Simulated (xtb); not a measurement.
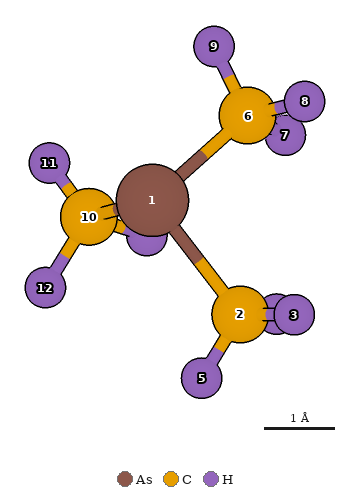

**Figure 1.** The input geometry (ball-and-stick view, seen at a tilt; atoms are numbered from 1 in the order of the input).

Geometry relaxation of C₃H₉As (part 1 of 4)

- system: C₃H₉As, SMILES C[As](C)C
- method: GFN2-xTB (xtb 6.7.1)

**Log**
```
* xtb version 6.7.1
   ID    Z sym.   atoms
    1   33 As     1
    2    6 C      2, 6, 10
    3    1 H      3-5, 7-9, 11-13

           -------------------------------------------------
          |                Calculation Setup                |
           -------------------------------------------------

          program call               : xtb input.xyz --ohess vtight
          coordinate file            : input.xyz
          omp threads                :                     1

           -------------------------------------------------
          |                 G F N 2 - x T B                 |
           -------------------------------------------------

      * Hamiltonian:
        H0-scaling (s, p, d)           1.850000    2.230000    2.230000
        zeta-weighting                 0.500000
      * Dispersion:
        s8                             2.700000
        a1                             0.520000
        a2                             5.000000
        s9                             5.000000
      * Repulsion:
        kExp                           1.500000    1.000000
        rExp                           1.000000
      * Coulomb:
        alpha                          2.000000
        third order                    shell-resolved
        anisotropic                    true
        a3                             3.000000
        a5                             4.000000
        cn-shift                       1.200000
        cn-exp                         4.000000
        max-rad                        5.000000

          ...................................................
          :                      SETUP                      :
          :.................................................:
          :  # basis functions                  31          :
          :  # atomic orbitals                  30          :
          :  # shells                           18          :
          :  # electrons                        26          :
          :  max. iterations                   250          :
          :  Hamiltonian                  GFN2-xTB          :
          :  restarted?                      false          :
          :  GBSA solvation                  false          :
          :  PC potential                    false          :
          :  electronic temp.          300.0000000     K    :
          :  accuracy                    1.0000000          :
          :  -> integral cutoff          0.2500000E+02      :
          :  -> integral neglect         0.1000000E-07      :
          :  -> SCF convergence          0.1000000E-05 Eh   :
          :  -> wf. convergence          0.1000000E-03 e    :
          :  Broyden damping             0.4000000          :
          :  net charge                          0          :
          :  unpaired electrons                  0          :
          ...................................................

 iter      E             dE          RMSdq      gap      omega  full diag
   1    -13.4568347 -0.134568E+02  0.487E+00    6.13       0.0  T
   2    -13.4800220 -0.231872E-01  0.351E+00    6.18       1.0  T
   3    -13.4886934 -0.867138E-02  0.130E+00    6.18       1.0  T
   4    -13.4939315 -0.523808E-02  0.334E-01    6.22       1.0  T
   5    -13.4939674 -0.359098E-04  0.226E-01    6.22       1.0  T
   6    -13.4939977 -0.303274E-04  0.104E-01    6.23       1.0  T
   7    -13.4940102 -0.124694E-04  0.232E-02    6.23       1.2  T
   8    -13.4940138 -0.360545E-05  0.971E-03    6.23       2.9  T
   9    -13.4940145 -0.683014E-06  0.178E-03    6.23      15.6  T
  10    -13.4940144  0.829863E-08  0.122E-03    6.23      22.8  T
  11    -13.4940145 -0.940765E-08  0.505E-04    6.23      54.9  T
  12    -13.4940145 -0.174928E-08  0.709E-05    6.23     391.1  T

   *** convergence criteria satisfied after 12 iterations ***

         #    Occupation            Energy/Eh            Energy/eV
      -------------------------------------------------------------
         1        2.0000           -0.5974324             -16.2570
       ...           ...                  ...                  ...
         7        2.0000           -0.4677160             -12.7272
         8        2.0000           -0.4602656             -12.5245
         9        2.0000           -0.4549558             -12.3800
        10        2.0000           -0.4466275             -12.1534
        11        2.0000           -0.4111589             -11.1882
        12        2.0000           -0.4046769             -11.0118
        13        2.0000           -0.3820741             -10.3968 (HOMO)
        14                         -0.1532319              -4.1697 (LUMO)
        15                         -0.1391603              -3.7867
        16                         -0.0078052              -0.2124
        17                          0.0605350               1.6472
        18                          0.0681737               1.8551
       ...                                ...                  ...
        30                          0.7553029              20.5528
      -------------------------------------------------------------
                  HL-Gap            0.2288422 Eh            6.2271 eV
             Fermi-level           -0.2676530 Eh           -7.2832 eV

 SCC (total)                   0 d,  0 h,  0 min,  0.014 sec
 SCC setup                      ...        0 min,  0.000 sec (  1.151%)
 Dispersion                     ...        0 min,  0.000 sec (  0.768%)
 classical contributions        ...        0 min,  0.000 sec (  0.261%)
 integral evaluation            ...        0 min,  0.002 sec ( 12.298%)
 iterations                     ...        0 min,  0.007 sec ( 51.549%)
 molecular gradient             ...        0 min,  0.005 sec ( 32.259%)
 printout                       ...        0 min,  0.000 sec (  1.541%)

         :::::::::::::::::::::::::::::::::::::::::::::::::::::
         ::                     SUMMARY                     ::
         :::::::::::::::::::::::::::::::::::::::::::::::::::::
         :: total energy             -13.333575138391 Eh    ::
         :: gradient norm              0.159374834542 Eh/a0 ::
         :: HOMO-LUMO gap              6.227112987927 eV    ::
         ::.................................................::
         :: SCC energy               -13.494001293121 Eh    ::
         :: -> isotropic ES            0.006286952143 Eh    ::
         :: -> anisotropic ES          0.004326732218 Eh    ::
         :: -> anisotropic XC          0.008100446501 Eh    ::
         :: -> dispersion             -0.007126095835 Eh    ::
         :: repulsion energy           0.160426154730 Eh    ::
         :: add. restraining           0.000000000000 Eh    ::
         :: total charge               0.000000000000 e     ::
         :::::::::::::::::::::::::::::::::::::::::::::::::::::

      -----------------------------------------------------------
     |                   =====================                   |
     |                        A N C O P T                        |
     |                   =====================                   |
     |               Approximate Normal Coordinate               |
     |                Rational Function Optimizer                |
      -----------------------------------------------------------
      -----------------------------------------------------------
     |                   =====================                   |
     |                        A N C O P T                        |
     |                   =====================                   |
     |               Approximate Normal Coordinate               |
     |                Rational Function Optimizer                |
      -----------------------------------------------------------

          ...................................................
          :                      SETUP                      :
          :.................................................:
          :   optimization level         verytight          :
          :   max. optcycles                   260          :
          :   ANC micro-cycles                  20          :
          :   degrees of freedom                33          :
          :.................................................:
          :   RF solver                   davidson          :
          :   write xtbopt.log                true          :
          :   linear?                        false          :
          :   energy convergence         0.1000000E-06 Eh   :
          :   grad. convergence          0.2000000E-03 Eh/α :
          :   maxmium RF displ.          1.0000000          :
          :   Hlow (freq-cutoff)         0.1000000E-01      :
          :   Hmax (freq-cutoff)         5.0000000          :
          :   S6 in model hess.         20.0000000          :
          ...................................................

generating ANC from exact Hessian ...
Using Lindh-Hessian (1995)
 Shifting diagonal of input Hessian by    8.6935947184578304E-003
 Lowest  eigenvalues of input Hessian
    0.000000    0.000000    0.000000    0.000000    0.000000    0.000000
    0.010000    0.010133    0.010540    0.010926    0.011045    0.011530
    0.020984    0.025185    0.025711    0.027625    0.029756    0.033695
 Highest eigenvalues
    0.791436    0.941554    1.042908    1.054132    1.159075    1.220171

........................................................................
.............................. CYCLE    1 ..............................
........................................................................

 iter      E             dE          RMSdq      gap      omega  full diag
   1    -13.4940145 -0.134940E+02  0.333E-05    6.23       0.0  T
   2    -13.4940145 -0.415845E-11  0.241E-05    6.23    1152.5  T
   3    -13.4940145 -0.330225E-11  0.971E-06    6.23    2856.6  T
     SCC iter.                  ...        0 min,  0.002 sec
     gradient                   ...        0 min,  0.004 sec
 * total energy  :   -13.3335751 Eh     change       -0.1057465E-10 Eh
   gradient norm :     0.1593747 Eh/α   predicted     0.0000000E+00 (-100.00%)
   displ. norm   :     0.3953220 α      lambda       -0.3910442E-01
   maximum displ.:     0.2163532 α      in ANC's #15, #13, #22, ...

........................................................................
.............................. CYCLE    2 ..............................
........................................................................

 iter      E             dE          RMSdq      gap      omega  full diag
   1    -13.5189673 -0.135190E+02  0.125E+00    6.93       0.0  T
   2    -13.5192910 -0.323720E-03  0.753E-01    6.91       1.0  T
   3    -13.5192460  0.449640E-04  0.341E-01    6.92       1.0  T
   4    -13.5193926 -0.146543E-03  0.428E-02    6.91       1.0  T
   5    -13.5193978 -0.526406E-05  0.277E-02    6.91       1.0  T
   6    -13.5193983 -0.496173E-06  0.103E-02    6.91       2.7  T
   7    -13.5193984 -0.421347E-07  0.265E-03    6.91      10.5  T
   8    -13.5193984 -0.166338E-08  0.129E-03    6.91      21.6  T
   9    -13.5193984 -0.348660E-09  0.507E-04    6.91      54.7  T
  10    -13.5193984 -0.589271E-10  0.156E-04    6.91     177.6  T
     SCC iter.                  ...        0 min,  0.008 sec
     gradient                   ...        0 min,  0.005 sec
 * total energy  :   -13.3560877 Eh     change       -0.2251251E-01 Eh
   gradient norm :     0.0531307 Eh/α   predicted    -0.2260783E-01 (   0.42%)
   displ. norm   :     0.3905836 α      lambda       -0.1057957E-01
   maximum displ.:     0.2299197 α      in ANC's #7, #8, #11, ...

........................................................................
.............................. CYCLE    3 ..............................
........................................................................

 iter      E             dE          RMSdq      gap      omega  full diag
   1    -13.5311280 -0.135311E+02  0.104E+00    6.96       0.0  T
   2    -13.5312736 -0.145559E-03  0.574E-01    6.97       1.0  T
   3    -13.5312251  0.484407E-04  0.281E-01    6.96       1.0  T
   4    -13.5313162 -0.910537E-04  0.432E-02    6.96       1.0  T
   5    -13.5313174 -0.121551E-05  0.243E-02    6.96       1.1  T
   6    -13.5313176 -0.223744E-06  0.309E-03    6.96       9.0  T
   7    -13.5313176 -0.203336E-08  0.153E-03    6.96      18.1  T
   8    -13.5313176 -0.246517E-09  0.678E-04    6.96      40.9  T
   9    -13.5313176 -0.109198E-09  0.239E-04    6.96     116.0  T
     SCC iter.                  ...        0 min,  0.006 sec
     gradient                   ...        0 min,  0.006 sec
 * total energy  :   -13.3576853 Eh     change       -0.1597656E-02 Eh
   gradient norm :     0.0315107 Eh/α   predicted    -0.6096769E-02 ( 281.61%)
   displ. norm   :     0.1958872 α      lambda       -0.3418792E-02
   maximum displ.:     0.1194954 α      in ANC's #6, #11, #13, ...

........................................................................
.............................. CYCLE    4 ..............................
........................................................................

 iter      E             dE          RMSdq      gap      omega  full diag
   1    -13.5287819 -0.135288E+02  0.503E-01    6.99       0.0  T
   2    -13.5288257 -0.437939E-04  0.295E-01    7.00       1.0  T
   3    -13.5288158  0.997331E-05  0.140E-01    7.00       1.0  T
   4    -13.5288373 -0.215578E-04  0.331E-02    7.00       1.0  T
   5    -13.5288374 -0.971712E-07  0.247E-02    7.00       1.1  T
   6    -13.5288376 -0.146002E-06  0.155E-03    7.00      17.9  T
   7    -13.5288376 -0.886002E-09  0.798E-04    7.00      34.8  T
   8    -13.5288376 -0.878302E-10  0.281E-04    7.00      98.6  T
     SCC iter.                  ...        0 min,  0.005 sec
     gradient                   ...        0 min,  0.005 sec
 * total energy  :   -13.3593543 Eh     change       -0.1668951E-02 Eh
   gradient norm :     0.0047800 Eh/α   predicted    -0.1774988E-02 (   6.35%)
   displ. norm   :     0.0886485 α      lambda       -0.2083530E-03
   maximum displ.:     0.0632557 α      in ANC's #7, #6, #9, ...

........................................................................
.............................. CYCLE    5 ..............................
........................................................................

 iter      E             dE          RMSdq      gap      omega  full diag
   1    -13.5295050 -0.135295E+02  0.179E-01    7.00       0.0  T
   2    -13.5295076 -0.263671E-05  0.110E-01    7.00       1.0  T
   3    -13.5295068  0.883128E-06  0.311E-02    7.00       1.0  T
   4    -13.5295082 -0.142241E-05  0.772E-03    7.00       3.6  T
   5    -13.5295082  0.199524E-07  0.361E-03    7.00       7.7  T
   6    -13.5295082 -0.323155E-07  0.725E-04    7.00      38.3  T
   7    -13.5295082 -0.292419E-09  0.398E-04    7.00      69.7  T
     SCC iter.                  ...        0 min,  0.005 sec
     gradient                   ...        0 min,  0.005 sec
 * total energy  :   -13.3593373 Eh     change        0.1696698E-04 Eh
   gradient norm :     0.0048884 Eh/α   predicted    -0.1049957E-03 (-718.82%)
   displ. norm   :     0.0453645 α      lambda       -0.1427915E-03
   maximum displ.:     0.0313669 α      in ANC's #7, #8, #13, ...

........................................................................
.............................. CYCLE    6 ..............................
........................................................................

 iter      E             dE          RMSdq      gap      omega  full diag
   1    -13.5290085 -0.135290E+02  0.111E-01    7.01       0.0  T
   2    -13.5290093 -0.825147E-06  0.659E-02    7.01       1.0  T
   3    -13.5290091  0.286010E-06  0.185E-02    7.01       1.5  T
   4    -13.5290095 -0.470073E-06  0.584E-03    7.01       4.7  T
   5    -13.5290095  0.159844E-07  0.236E-03    7.01      11.8  T
   6    -13.5290095 -0.203124E-07  0.505E-04    7.01      55.0  T
   7    -13.5290095 -0.187459E-09  0.258E-04    7.01     107.7  T
     SCC iter.                  ...        0 min,  0.004 sec
     gradient                   ...        0 min,  0.004 sec
 * total energy  :   -13.3594081 Eh     change       -0.7085713E-04 Eh
   gradient norm :     0.0008192 Eh/α   predicted    -0.7154424E-04 (   0.97%)
   displ. norm   :     0.0242751 α      lambda       -0.6827979E-05
   maximum displ.:     0.0132768 α      in ANC's #4, #9, #10, ...

........................................................................
.............................. CYCLE    7 ..............................
........................................................................

 iter      E             dE          RMSdq      gap      omega  full diag
   1    -13.5292927 -0.135293E+02  0.499E-02    7.00       0.0  T
   2    -13.5292927 -0.570735E-07  0.300E-02    7.00       1.0  T
   3    -13.5292927 -0.104009E-07  0.269E-03    7.00      10.3  T
   4    -13.5292927 -0.867504E-08  0.239E-03    7.00      11.6  T
   5    -13.5292927 -0.108243E-08  0.517E-04    7.00      53.7  T
   6    -13.5292927 -0.521414E-10  0.185E-04    7.00     150.2  T
     SCC iter.                  ...        0 min,  0.004 sec
     gradient                   ...        0 min,  0.003 sec
 * total energy  :   -13.3594065 Eh     change        0.1602617E-05 Eh
   gradient norm :     0.0014022 Eh/α   predicted    -0.3416421E-05 (-313.18%)
   displ. norm   :     0.0165968 α      lambda       -0.7196200E-05
   maximum displ.:     0.0076579 α      in ANC's #4, #9, #2, ...
```

The xtb run behind this (13 atoms in its input) needed 1.1 s (wall time) on one thread of Intel Xeon at 2.5 GHz (Skylake/Cascade Lake). Command: `xtb input.xyz --ohess vtight > input.out`. The host was shared, so the time is rough.
